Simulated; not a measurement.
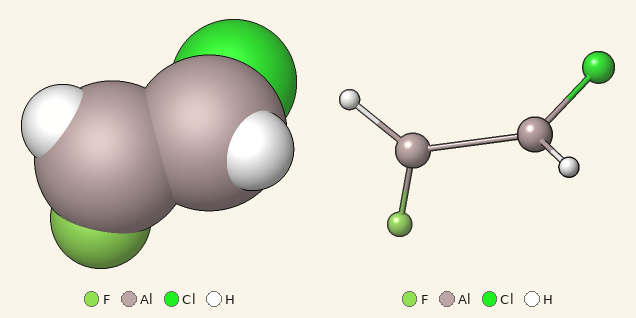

The same structure drawn twice, from different directions.

The computed structure is the end point of a PBE0-D4/def2-TZVP optimisation. No frequency run is at hand to confirm it as a minimum.

Description:

Formula Al₂ClFH₂. This geometry has C1 symmetry. Coordination: 2 Al trigonal planar.

More results for the same structure follow; atom numbers are the same in all pictures, views and colours differ.

### Geometry

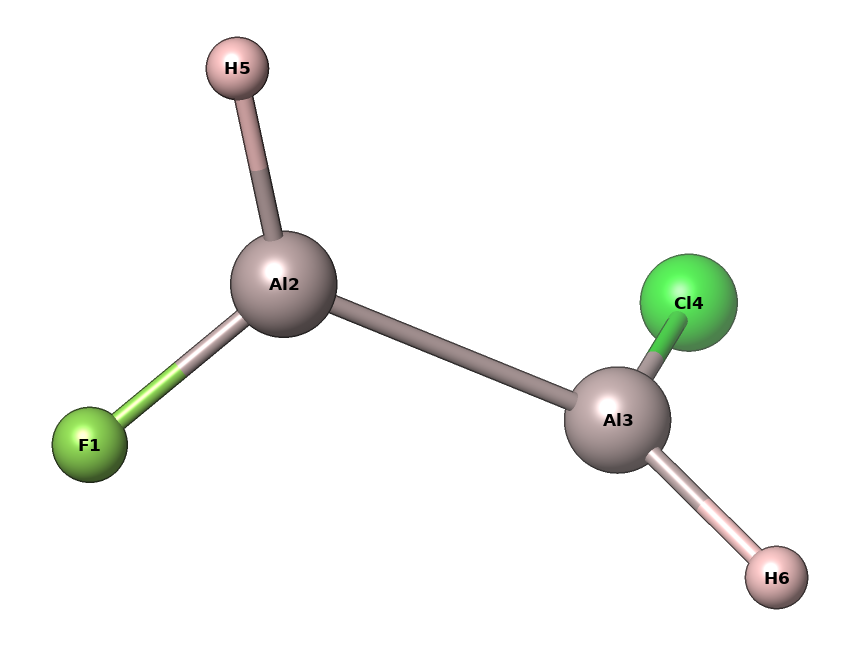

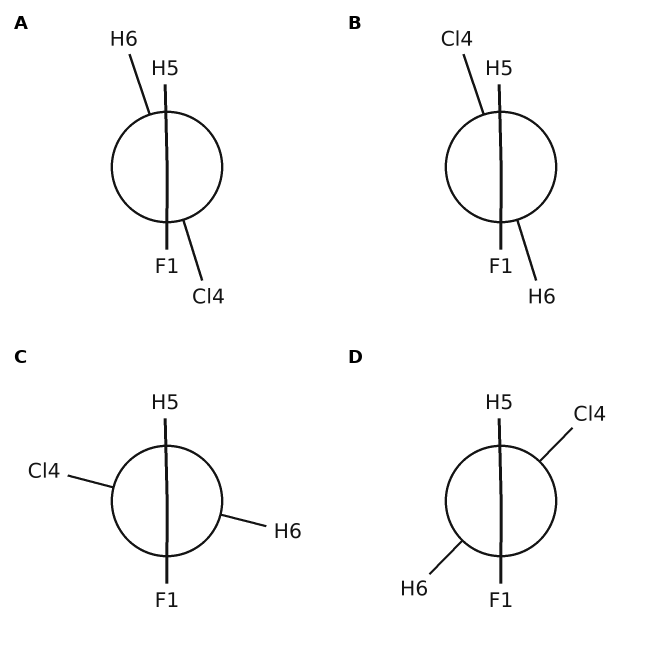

Depth is shown by fading: the farther an atom, the more it takes the colour of the background. Bonds that would overlap in a projection are set slightly apart. No frequency run is at hand to confirm it as a minimum.

Which Newman projection shows the view along Al2–Al3, with Al2 in front?

C. The torsion angle F1–Al2–Al3–Cl4 is 104°, anticlinal.

### Dipole moment

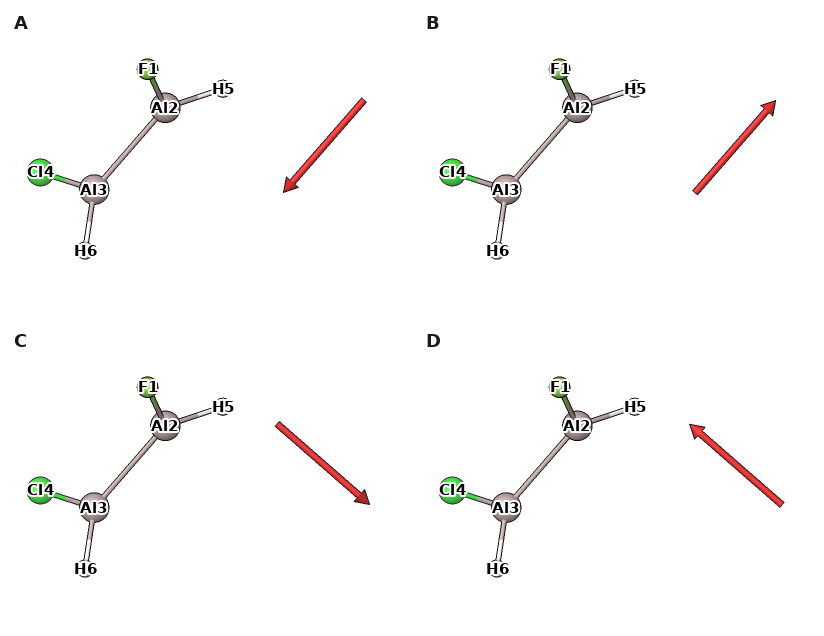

The same molecule four times, each with an arrow. No frequency run is at hand to confirm it as a minimum. Method: RKS PBE0-D4/def2-TZVP.

Which arrow points along the dipole moment, from the negative to the positive end?

C. The dipole moment is 1.46 D; it points from the side of Cl4 to the side of H5, H6 (the outermost atoms at the two ends).

### Electronic properties

No frequency run is at hand to confirm it as a minimum. Properties computed with RKS PBE0-D4/def2-TZVPP.

Estimate the LUMO energy (Kohn–Sham orbital).

−2.37 eV.

Estimate the HOMO energy (Kohn–Sham orbital).

−7.41 eV.

### Charges

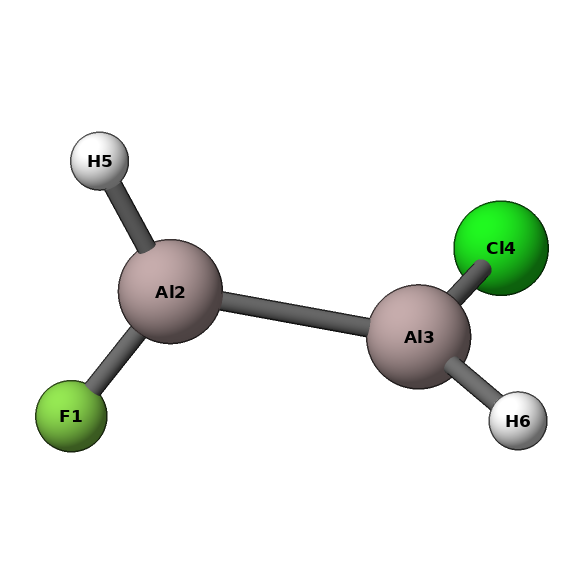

The questions are on Mulliken charges. No frequency run is at hand to confirm it as a minimum. Method: RKS PBE0-D4/def2-TZVP.

Which atom carries the highest charge (most positive or least negative)?

Al2 (0.46 e).

And the lowest?

F1 (−0.34 e).

Give the Mulliken charges atom by atom.

```json
{"atom": "F1", "value (e)": "−0.34"}
{"atom": "Al2", "value (e)": "0.46"}
{"atom": "Al3", "value (e)": "0.33"}
{"atom": "Cl4", "value (e)": "−0.27"}
{"atom": "H5", "value (e)": "−0.09"}
{"atom": "H6", "value (e)": "−0.09"}
```

Mulliken values depend strongly on the basis set and can even reverse the polarity of a bond.

Wall-clock times with 6 atoms in the input: PBE0-D4/def2-TZVPP, 2.4 s; PBE0-D4/def2-TZVP, 66 s. They ran on 2 threads of Arm Neoverse V2. Launch command: `dft run in.yaml --threads 2 --pin off --events-out ev --progress --plain --max-ram 4352MiB`. This isn't a like-for-like benchmark. The hosts were shared, and the program was a development build.
